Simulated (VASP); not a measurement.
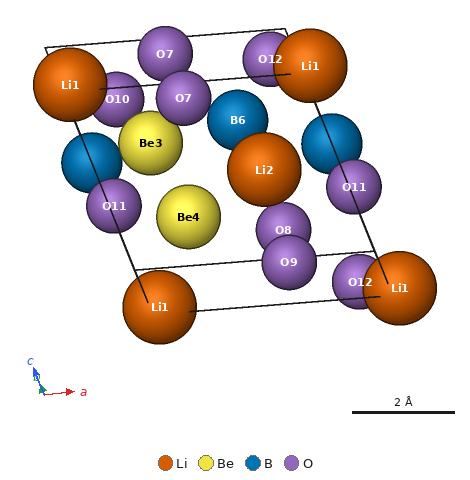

Fig. 1: The starting structure (spheres-only view of the cell of the calculation, seen at an oblique angle; atoms are numbered from 1 in the order of the input). An atom can appear more than once, as a periodic image.

Molecular dynamics, with input and output: LiBeBO3 (part 1 of 6)

The run: molecular dynamics of LiBeBO3 (disordered cell, 12 atoms in the cell). Method and program: Kohn-Sham DFT of a periodic cell, PBE, VASP PAW PBE potentials, recommended, no spin polarisation (VASP 6.6.1).

## INCAR
```
SYSTEM = LiBeBO3
  PREC = Accurate
  ENCUT = 520
  EDIFF = 1E-5
  ISMEAR = 1
  SIGMA = 0.15
  LREAL = .FALSE.
  LASPH = .TRUE.
  NELM = 100
  ALGO = Normal
  ISIF = 2
  LWAVE = .FALSE.
  LCHARG = .FALSE.
  GGA = PE
  NBANDS = 38
  IBRION = 0
  NSW = 30
  POTIM = 1.0
  TEBEG = 300.0
  TEEND = 300.0
  ISYM = 0
  NELMIN = 4
  RANDOM_SEED = 218071 0 0
  MDALGO = 1
  ANDERSEN_PROB = 0.0
```

## KPOINTS
```
Automatic mesh
0
G
  3 3 3
  0 0 0
```

## POSCAR
```
LiBeBO3
1.0
    4.7062230000     -0.2759900000     -0.8578230000
    0.7134230000      4.6792630000     -0.2512160000
   -0.9471440000     -1.0408130000      5.1047200000
Li Be B O
2 2 2 6
Direct
    0.0399140000      0.1155170000      0.0063720000
    0.6861930000      0.2707010000      0.5393420000
    0.2701570000      0.2379580000      0.7003680000
    0.3046500000      0.6198210000      0.2895400000
    0.0020740000      0.8527840000      0.5113790000
    0.6599290000      0.8129810000      0.6548160000
    0.4754440000      0.9625660000      0.9397450000
    0.6671700000      0.7404480000      0.1761070000
    0.6364850000      0.3211810000      0.1160880000
    0.2042830000      0.6751160000      0.8145830000
    0.0206190000      0.4309190000      0.4011250000
    0.8900060000      0.5828080000      0.9551680000
```

Machine: 1 thread of Intel Xeon (Granite Rapids), 120 GiB of memory available, shared host.

Run as:
```bash
cat potpaw_PBE.64/Li_sv/POTCAR potpaw_PBE.64/Be/POTCAR potpaw_PBE.64/B/POTCAR potpaw_PBE.64/O/POTCAR > POTCAR
mpirun -np 1 vasp_std > vasp.out
```

## OSZICAR
```
N       E                     dE             d eps       ncg     rms          rms(c)
DAV:   1     0.298942864636E+03    0.29894E+03   -0.25773E+04  1064   0.135E+03
DAV:   2    -0.195457916689E+02   -0.31849E+03   -0.29884E+03  1252   0.305E+02
DAV:   3    -0.508915312296E+02   -0.31346E+02   -0.30395E+02  1552   0.916E+01
DAV:   4    -0.529165957603E+02   -0.20251E+01   -0.20121E+01  1670   0.190E+01
DAV:   5    -0.529931982077E+02   -0.76602E-01   -0.76589E-01  1418   0.284E+00    0.124E+01
DAV:   6    -0.539831917644E+02   -0.98999E+00   -0.41831E+01  1202   0.281E+01    0.155E+01
DAV:   7    -0.505285824171E+02    0.34546E+01   -0.91576E+00  1496   0.175E+01    0.453E+00
DAV:   8    -0.503919716837E+02    0.13661E+00   -0.17678E+00  1304   0.606E+00    0.289E+00
DAV:   9    -0.503601194812E+02    0.31852E-01   -0.50040E-01  1408   0.370E+00    0.177E+00
DAV:  10    -0.503278716241E+02    0.32248E-01   -0.14934E-01  1408   0.235E+00    0.716E-01
DAV:  11    -0.503265949518E+02    0.12767E-02   -0.49588E-02  1378   0.119E+00    0.442E-01
DAV:  12    -0.503256143574E+02    0.98059E-03   -0.71786E-03  1304   0.556E-01    0.232E-01
DAV:  13    -0.503257257758E+02   -0.11142E-03   -0.38143E-03  1218   0.286E-01    0.730E-02
DAV:  14    -0.503258392972E+02   -0.11352E-03   -0.40074E-04  1292   0.122E-01    0.507E-02
DAV:  15    -0.503258489129E+02   -0.96157E-05   -0.13124E-04  1308   0.645E-02    0.161E-02
DAV:  16    -0.503258552135E+02   -0.63006E-05   -0.24499E-05   758   0.277E-02
      1 T=   308. E= -.49888277E+02 F= -.50325855E+02 E0= -.50325089E+02  EK= 0.43758E+00 SP= 0.00E+00 SK= 0.00E+00
       N       E                     dE             d eps       ncg     rms          rms(c)
DAV:   1    -0.503828523135E+02   -0.57003E-01   -0.22893E+00  1064   0.859E+00    0.237E-01
DAV:   2    -0.503864373785E+02   -0.35851E-02   -0.40820E-02  1318   0.111E+00    0.209E-01
DAV:   3    -0.503862367905E+02    0.20059E-03   -0.46820E-03  1756   0.339E-01    0.116E-01
DAV:   4    -0.503861455788E+02    0.91212E-04   -0.10278E-03  1456   0.141E-01    0.689E-02
DAV:   5    -0.503861165569E+02    0.29022E-04   -0.21655E-04  1378   0.814E-02    0.354E-02
DAV:   6    -0.503861188534E+02   -0.22965E-05   -0.87495E-05  1226   0.554E-02
      2 T=   350. E= -.49888334E+02 F= -.50386119E+02 E0= -.50385400E+02  EK= 0.49778E+00 SP= 0.00E+00 SK= 0.00E+00
       N       E                     dE             d eps       ncg     rms          rms(c)
DAV:   1    -0.504943425562E+02   -0.10823E+00   -0.12768E-01  1064   0.284E+00    0.135E-01
DAV:   2    -0.504961526113E+02   -0.18101E-02   -0.19731E-02  1076   0.788E-01    0.164E-01
DAV:   3    -0.504959257531E+02    0.22686E-03   -0.21695E-03  1856   0.212E-01    0.598E-02
DAV:   4    -0.504958988251E+02    0.26928E-04   -0.26031E-04  1294   0.729E-02    0.307E-02
DAV:   5    -0.504958935571E+02    0.52680E-05   -0.29020E-05   724   0.310E-02
      3 T=   427. E= -.49888352E+02 F= -.50495894E+02 E0= -.50495120E+02  EK= 0.60754E+00 SP= 0.00E+00 SK= 0.00E+00
       N       E                     dE             d eps       ncg     rms          rms(c)
DAV:   1    -0.506542690923E+02   -0.15837E+00   -0.10181E-02  1374   0.207E+00    0.331E-02
DAV:   2    -0.506543644761E+02   -0.95384E-04   -0.98435E-04  1088   0.205E-01    0.403E-02
DAV:   3    -0.506543466953E+02    0.17781E-04   -0.80564E-05  1032   0.538E-02    0.153E-02
DAV:   4    -0.506543476209E+02   -0.92566E-06   -0.16159E-05   682   0.210E-02
      4 T=   539. E= -.49888362E+02 F= -.50654348E+02 E0= -.50653416E+02  EK= 0.76599E+00 SP= 0.00E+00 SK= 0.00E+00
       N       E                     dE             d eps       ncg     rms          rms(c)
DAV:   1    -0.508604855712E+02   -0.20614E+00   -0.14850E-02  1544   0.236E+00    0.461E-02
DAV:   2    -0.508606290335E+02   -0.14346E-03   -0.15248E-03  1088   0.256E-01    0.666E-02
DAV:   3    -0.508605724374E+02    0.56596E-04   -0.20618E-04  1280   0.843E-02    0.147E-02
DAV:   4    -0.508605729366E+02   -0.49918E-06   -0.22011E-05   720   0.256E-02
      5 T=   684. E= -.49888405E+02 F= -.50860573E+02 E0= -.50859381E+02  EK= 0.97217E+00 SP= 0.00E+00 SK= 0.00E+00
       N       E                     dE             d eps       ncg     rms          rms(c)
DAV:   1    -0.511133993997E+02   -0.25283E+00   -0.20931E-02  1420   0.270E+00    0.307E-02
DAV:   2    -0.511135600439E+02   -0.16064E-03   -0.16413E-03  1076   0.265E-01    0.353E-02
DAV:   3    -0.511135486816E+02    0.11362E-04   -0.76479E-05   952   0.441E-02    0.169E-02
DAV:   4    -0.511135481687E+02    0.51287E-06   -0.11841E-05   676   0.173E-02
      6 T=   862. E= -.49888466E+02 F= -.51113548E+02 E0= -.51112032E+02  EK= 0.12251E+01 SP= 0.00E+00 SK= 0.00E+00
       N       E                     dE             d eps       ncg     rms          rms(c)
DAV:   1    -0.514118849435E+02   -0.29834E+00   -0.27557E-02  1412   0.304E+00    0.346E-02
DAV:   2    -0.514121079070E+02   -0.22296E-03   -0.22677E-03  1076   0.313E-01    0.402E-02
DAV:   3    -0.514120888790E+02    0.19028E-04   -0.67247E-05  1096   0.536E-02    0.155E-02
DAV:   4    -0.514120883430E+02    0.53594E-06   -0.94095E-06   730   0.172E-02
      7 T=  1072. E= -.49888548E+02 F= -.51412088E+02 E0= -.51410309E+02  EK= 0.15235E+01 SP= 0.00E+00 SK= 0.00E+00
       N       E                     dE             d eps       ncg     rms          rms(c)
DAV:   1    -0.517544585147E+02   -0.34237E+00   -0.35552E-02  1360   0.338E+00    0.376E-02
DAV:   2    -0.517547578776E+02   -0.29936E-03   -0.30638E-03  1076   0.359E-01    0.515E-02
DAV:   3    -0.517547346326E+02    0.23245E-04   -0.13052E-04  1120   0.540E-02    0.204E-02
DAV:   4    -0.517547327464E+02    0.18862E-05   -0.15936E-05   742   0.202E-02
      8 T=  1312. E= -.49888668E+02 F= -.51754733E+02 E0= -.51752901E+02  EK= 0.18661E+01 SP= 0.00E+00 SK= 0.00E+00
       N       E                     dE             d eps       ncg     rms          rms(c)
DAV:   1    -0.521392981399E+02   -0.38456E+00   -0.43371E-02  1408   0.373E+00    0.509E-02
DAV:   2    -0.521396873389E+02   -0.38920E-03   -0.40131E-03  1076   0.408E-01    0.690E-02
DAV:   3    -0.521396379219E+02    0.49417E-04   -0.28053E-04  1384   0.810E-02    0.275E-02
DAV:   4    -0.521396348301E+02    0.30918E-05   -0.27094E-05   754   0.272E-02
      9 T=  1583. E= -.49888817E+02 F= -.52139635E+02 E0= -.52137958E+02  EK= 0.22508E+01 SP= 0.00E+00 SK= 0.00E+00
       N       E                     dE             d eps       ncg     rms          rms(c)
DAV:   1    -0.525642827910E+02   -0.42464E+00   -0.53910E-02  1372   0.407E+00    0.639E-02
DAV:   2    -0.525648133547E+02   -0.53056E-03   -0.57580E-03  1076   0.468E-01    0.960E-02
DAV:   3    -0.525647189748E+02    0.94380E-04   -0.58718E-04  1416   0.964E-02    0.367E-02
DAV:   4    -0.525647113640E+02    0.76108E-05   -0.46661E-05   814   0.328E-02
     10 T=  1882. E= -.49888903E+02 F= -.52564711E+02 E0= -.52562797E+02  EK= 0.26758E+01 SP= 0.00E+00 SK= 0.00E+00
       N       E                     dE             d eps       ncg     rms          rms(c)
DAV:   1    -0.530281764137E+02   -0.46346E+00   -0.64630E-02  1492   0.441E+00    0.849E-02
DAV:   2    -0.530289176844E+02   -0.74127E-03   -0.79719E-03  1078   0.536E-01    0.132E-01
DAV:   3    -0.530287398353E+02    0.17785E-03   -0.10832E-03  1408   0.143E-01    0.492E-02
DAV:   4    -0.530287260581E+02    0.13777E-04   -0.10796E-04  1222   0.520E-02    0.236E-02
DAV:   5    -0.530287253787E+02    0.67937E-06   -0.14967E-05   766   0.221E-02
     11 T=  2208. E= -.49888766E+02 F= -.53028725E+02 E0= -.53025498E+02  EK= 0.31400E+01 SP= 0.00E+00 SK= 0.00E+00
       N       E                     dE             d eps       ncg     rms          rms(c)
DAV:   1    -0.535317378109E+02   -0.50301E+00   -0.83411E-02  1464   0.475E+00    0.638E-02
DAV:   2    -0.535324926133E+02   -0.75480E-03   -0.79305E-03  1088   0.564E-01    0.720E-02
DAV:   3    -0.535324573249E+02    0.35288E-04   -0.45854E-04  1464   0.818E-02    0.375E-02
DAV:   4    -0.535324480471E+02    0.92778E-05   -0.64250E-05   848   0.366E-02
     12 T=  2563. E= -.49888496E+02 F= -.53532448E+02 E0= -.53527567E+02  EK= 0.36440E+01 SP= 0.00E+00 SK= 0.00E+00
       N       E                     dE             d eps       ncg     rms          rms(c)
DAV:   1    -0.540772305510E+02   -0.54477E+00   -0.97529E-02  1552   0.507E+00    0.769E-02
DAV:   2    -0.540780870054E+02   -0.85645E-03   -0.90740E-03  1112   0.621E-01    0.720E-02
DAV:   3    -0.540780342577E+02    0.52748E-04   -0.39181E-04  1426   0.949E-02    0.373E-02
DAV:   4    -0.540780332309E+02    0.10269E-05   -0.71610E-05   882   0.361E-02
     13 T=  2947. E= -.49888243E+02 F= -.54078033E+02 E0= -.54072482E+02  EK= 0.41898E+01 SP= 0.00E+00 SK= 0.00E+00
       N       E                     dE             d eps       ncg     rms          rms(c)
DAV:   1    -0.546665863110E+02   -0.58855E+00   -0.11102E-01  1608   0.537E+00    0.117E-01
DAV:   2    -0.546679734136E+02   -0.13871E-02   -0.14644E-02  1154   0.719E-01    0.225E-01
DAV:   3    -0.546675172678E+02    0.45615E-03   -0.27273E-03  1450   0.192E-01    0.506E-02
DAV:   4    -0.546675178260E+02   -0.55821E-06   -0.12526E-04  1232   0.608E-02    0.319E-02
DAV:   5    -0.546675173238E+02    0.50225E-06   -0.26449E-05   784   0.298E-02
     14 T=  3361. E= -.49888180E+02 F= -.54667517E+02 E0= -.54662720E+02  EK= 0.47793E+01 SP= 0.00E+00 SK= 0.00E+00
       N       E                     dE             d eps       ncg     rms          rms(c)
DAV:   1    -0.553000524302E+02   -0.63253E+00   -0.13536E-01  1644   0.571E+00    0.105E-01
DAV:   2    -0.553013863412E+02   -0.13339E-02   -0.14665E-02  1166   0.805E-01    0.692E-02
DAV:   3    -0.553013531323E+02    0.33209E-04   -0.46742E-04  1424   0.113E-01    0.404E-02
DAV:   4    -0.553013523330E+02    0.79928E-06   -0.14893E-04  1064   0.498E-02    0.340E-02
DAV:   5    -0.553013446766E+02    0.76564E-05   -0.52234E-05   784   0.324E-02
     15 T=  3807. E= -.49888378E+02 F= -.55301345E+02 E0= -.55298008E+02  EK= 0.54130E+01 SP= 0.00E+00 SK= 0.00E+00
       N       E                     dE             d eps       ncg     rms          rms(c)
DAV:   1    -0.559765427515E+02   -0.67519E+00   -0.15690E-01  1660   0.603E+00    0.109E-01
DAV:   2    -0.559785932776E+02   -0.20505E-02   -0.21320E-02  1166   0.969E-01    0.128E-01
DAV:   3    -0.559784629138E+02    0.13036E-03   -0.12209E-03  1474   0.162E-01    0.628E-02
DAV:   4    -0.559784398493E+02    0.23065E-04   -0.15637E-04  1238   0.636E-02    0.328E-02
DAV:   5    -0.559784388532E+02    0.99608E-06   -0.24129E-05   792   0.295E-02
     16 T=  4283. E= -.49888732E+02 F= -.55978439E+02 E0= -.55977096E+02  EK= 0.60897E+01 SP= 0.00E+00 SK= 0.00E+00
       N       E                     dE             d eps       ncg     rms          rms(c)
DAV:   1    -0.566938602821E+02   -0.71542E+00   -0.17937E-01  1572   0.640E+00    0.138E-01
DAV:   2    -0.566966113747E+02   -0.27511E-02   -0.29212E-02  1204   0.114E+00    0.117E-01
DAV:   3    -0.566965467412E+02    0.64634E-04   -0.12813E-03  1552   0.175E-01    0.734E-02
DAV:   4    -0.566965151221E+02    0.31619E-04   -0.25135E-04  1386   0.747E-02    0.370E-02
DAV:   5    -0.566965152745E+02   -0.15238E-06   -0.37193E-05   816   0.387E-02
     17 T=  4787. E= -.49889568E+02 F= -.56696515E+02 E0= -.56697663E+02  EK= 0.68069E+01 SP= 0.00E+00 SK= 0.00E+00
       N       E                     dE             d eps       ncg     rms          rms(c)
DAV:   1    -0.574447484711E+02   -0.74823E+00   -0.20908E-01  1580   0.678E+00    0.209E-01
DAV:   2    -0.574488532227E+02   -0.41048E-02   -0.45968E-02  1208   0.136E+00    0.270E-01
DAV:   3    -0.574481019736E+02    0.75125E-03   -0.47607E-03  1506   0.318E-01    0.713E-02
DAV:   4    -0.574480968834E+02    0.50902E-05   -0.25309E-04  1282   0.941E-02    0.377E-02
DAV:   5    -0.574481001864E+02   -0.33030E-05   -0.52156E-05  1056   0.469E-02
     18 T=  5315. E= -.49891552E+02 F= -.57448100E+02 E0= -.57449980E+02  EK= 0.75565E+01 SP= 0.00E+00 SK= 0.00E+00
       N       E                     dE             d eps       ncg     rms          rms(c)
DAV:   1    -0.582083695654E+02   -0.76027E+00   -0.22171E-01  1480   0.717E+00    0.173E-01
DAV:   2    -0.582133479861E+02   -0.49784E-02   -0.53394E-02  1240   0.151E+00    0.190E-01
DAV:   3    -0.582130426378E+02    0.30535E-03   -0.25756E-03  1472   0.251E-01    0.738E-02
DAV:   4    -0.582130294251E+02    0.13213E-04   -0.22447E-04  1296   0.839E-02    0.472E-02
DAV:   5    -0.582130346203E+02   -0.51952E-05   -0.41599E-05  1088   0.449E-02
     19 T=  5851. E= -.49893971E+02 F= -.58213035E+02 E0= -.58213067E+02  EK= 0.83191E+01 SP= 0.00E+00 SK= 0.00E+00
       N       E                     dE             d eps       ncg     rms          rms(c)
DAV:   1    -0.589552129506E+02   -0.74218E+00   -0.22214E-01  1324   0.759E+00    0.198E-01
DAV:   2    -0.589615394057E+02   -0.63265E-02   -0.67952E-02  1232   0.169E+00    0.151E-01
DAV:   3    -0.589614289648E+02    0.11044E-03   -0.23040E-03  1482   0.244E-01    0.929E-02
DAV:   4    -0.589613830652E+02    0.45900E-04   -0.33263E-04  1328   0.925E-02    0.526E-02
DAV:   5    -0.589613954030E+02   -0.12338E-04   -0.72461E-05  1240   0.507E-02    0.184E-02
DAV:   6    -0.589613996311E+02   -0.42282E-05   -0.12459E-05   784   0.236E-02
     20 T=  6375. E= -.49897105E+02 F= -.58961400E+02 E0= -.58961767E+02  EK= 0.90643E+01 SP= 0.00E+00 SK= 0.00E+00
       N       E                     dE             d eps       ncg     rms          rms(c)
DAV:   1    -0.596454304763E+02   -0.68404E+00   -0.25490E-01  1284   0.798E+00    0.199E-01
DAV:   2    -0.596534212248E+02   -0.79907E-02   -0.84319E-02  1214   0.185E+00    0.164E-01
DAV:   3    -0.596532486034E+02    0.17262E-03   -0.26409E-03  1554   0.249E-01    0.930E-02
DAV:   4    -0.596532163466E+02    0.32257E-04   -0.33751E-04  1322   0.910E-02    0.514E-02
DAV:   5    -0.596532333506E+02   -0.17004E-04   -0.61432E-05  1240   0.481E-02    0.256E-02
DAV:   6    -0.596532398329E+02   -0.64823E-05   -0.17960E-05   778   0.282E-02
     21 T=  6859. E= -.49900418E+02 F= -.59653240E+02 E0= -.59653930E+02  EK= 0.97528E+01 SP= 0.00E+00 SK= 0.00E+00
       N       E                     dE             d eps       ncg     rms          rms(c)
DAV:   1    -0.602351319835E+02   -0.58190E+00   -0.30540E-01  1248   0.837E+00    0.205E-01
DAV:   2    -0.602450750801E+02   -0.99431E-02   -0.10631E-01  1208   0.202E+00    0.231E-01
DAV:   3    -0.602445933164E+02    0.48176E-03   -0.47966E-03  1586   0.296E-01    0.963E-02
DAV:   4    -0.602445728759E+02    0.20440E-04   -0.27745E-04  1282   0.811E-02    0.631E-02
DAV:   5    -0.602446021550E+02   -0.29279E-04   -0.73922E-05  1234   0.482E-02    0.378E-02
DAV:   6    -0.602446152262E+02   -0.13071E-04   -0.44945E-05  1048   0.376E-02    0.117E-02
DAV:   7    -0.602446175690E+02   -0.23428E-05   -0.80915E-06   778   0.165E-02
     22 T=  7274. E= -.49902537E+02 F= -.60244618E+02 E0= -.60245236E+02  EK= 0.10342E+02 SP= 0.00E+00 SK= 0.00E+00
       N       E                     dE             d eps       ncg     rms          rms(c)
DAV:   1    -0.606958224568E+02   -0.45121E+00   -0.37305E-01  1204   0.867E+00    0.347E-01
DAV:   2    -0.607083512554E+02   -0.12529E-01   -0.15387E-01  1198   0.222E+00    0.502E-01
DAV:   3    -0.607056040691E+02    0.27472E-02   -0.22456E-02  1432   0.544E-01    0.131E-01
DAV:   4    -0.607055518402E+02    0.52229E-04   -0.90771E-04  1266   0.150E-01    0.687E-02
DAV:   5    -0.607055700968E+02   -0.18257E-04   -0.13051E-04  1324   0.634E-02    0.372E-02
DAV:   6    -0.607055849647E+02   -0.14868E-04   -0.48850E-05   904   0.413E-02    0.172E-02
DAV:   7    -0.607055864748E+02   -0.15101E-05   -0.18736E-05   754   0.230E-02
     23 T=  7598. E= -.49902762E+02 F= -.60705586E+02 E0= -.60705465E+02  EK= 0.10803E+02 SP= 0.00E+00 SK= 0.00E+00
       N       E                     dE             d eps       ncg     rms          rms(c)
DAV:   1    -0.610181969876E+02   -0.31261E+00   -0.43130E-01  1232   0.887E+00    0.207E-01
DAV:   2    -0.610305399927E+02   -0.12343E-01   -0.12670E-01  1180   0.223E+00    0.228E-01
DAV:   3    -0.610302007183E+02    0.33927E-03   -0.50287E-03  1586   0.267E-01    0.112E-01
DAV:   4    -0.610301578681E+02    0.42850E-04   -0.37024E-04  1270   0.833E-02    0.719E-02
DAV:   5    -0.610301895759E+02   -0.31708E-04   -0.78329E-05  1258   0.508E-02    0.426E-02
DAV:   6    -0.610302056972E+02   -0.16121E-04   -0.53007E-05  1172   0.411E-02    0.177E-02
DAV:   7    -0.610302084339E+02   -0.27367E-05   -0.18463E-05   778   0.214E-02
     24 T=  7827. E= -.49901235E+02 F= -.61030208E+02 E0= -.61030204E+02  EK= 0.11129E+02 SP= 0.00E+00 SK= 0.00E+00
       N       E                     dE             d eps       ncg     rms          rms(c)
DAV:   1    -0.612226029493E+02   -0.19240E+00   -0.50618E-01  1192   0.908E+00    0.251E-01
DAV:   2    -0.612360936225E+02   -0.13491E-01   -0.13990E-01  1148   0.236E+00    0.182E-01
DAV:   3    -0.612360473852E+02    0.46237E-04   -0.44521E-03  1586   0.264E-01    0.148E-01
DAV:   4    -0.612359133232E+02    0.13406E-03   -0.10157E-03  1380   0.116E-01    0.771E-02
DAV:   5    -0.612359432081E+02   -0.29885E-04   -0.15242E-04  1304   0.718E-02    0.385E-02
DAV:   6    -0.612359527421E+02   -0.95340E-05   -0.72742E-05  1248   0.490E-02
     25 T=  7973. E= -.49898930E+02 F= -.61235953E+02 E0= -.61235891E+02  EK= 0.11337E+02 SP= 0.00E+00 SK= 0.00E+00
       N       E                     dE             d eps       ncg     rms          rms(c)
DAV:   1    -0.613368689816E+02   -0.10093E+00   -0.57164E-01  1152   0.929E+00    0.288E-01
DAV:   2    -0.613526322038E+02   -0.15763E-01   -0.16409E-01  1160   0.250E+00    0.268E-01
DAV:   3    -0.613522257371E+02    0.40647E-03   -0.79570E-03  1602   0.322E-01    0.154E-01
DAV:   4    -0.613521096836E+02    0.11605E-03   -0.83457E-04  1364   0.114E-01    0.843E-02
DAV:   5    -0.613521500508E+02   -0.40367E-04   -0.23754E-04  1288   0.691E-02    0.575E-02
```

The PBE dynamics run behind this (12 atoms in its input) needed 6.5 min of wall time on one MPI rank of Intel Xeon 6975P-C (Granite Rapids). The machine was shared with other jobs, which can slow a run.
